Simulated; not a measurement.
# Vibrational modes of Hf₂CF₂

A single layer of Hf₂CF₂ with a hexagonal cell, 5.1 Å from its lowest to its highest nuclei, a = 3.275 Å in the plane. The arrows show how the atoms move in three of the vibrations at the zone centre; half a period later all arrows turn round. Modes computed with PBE by linear response (a plane-wave cutoff of 420 eV and 12 × 12 × 1 k-points).

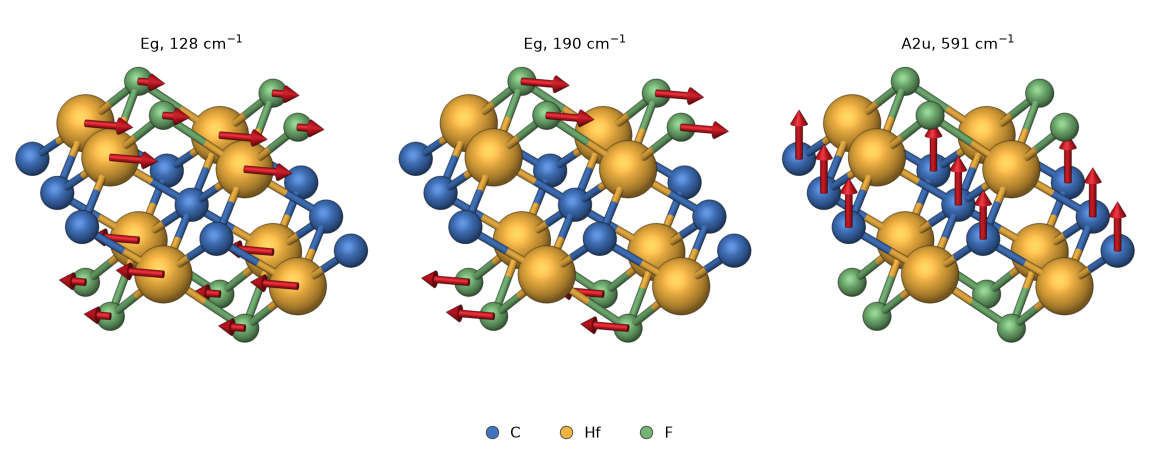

- The Eg mode at 128 cm⁻¹ is twofold, so the motion can also point elsewhere; in it the C atom stays at rest and the Hf atoms and the F atoms move.
- The Eg mode at 190 cm⁻¹ is twofold, so the motion can also point elsewhere; in it F has 97 % of the kinetic energy.
- The A2u mode at 591 cm⁻¹: C has 96 % of the kinetic energy.

Away from the zone centre this structure has imaginary frequencies with PBE, so it isn't stable at this level.

Cost of the run (DFPT phonons, PBE, Hf2CF2, 5 atoms, k-mesh 12×12×1, cutoff 420 eV): 2 min of wall time on 8 threads of Arm Neoverse V1, shared host.
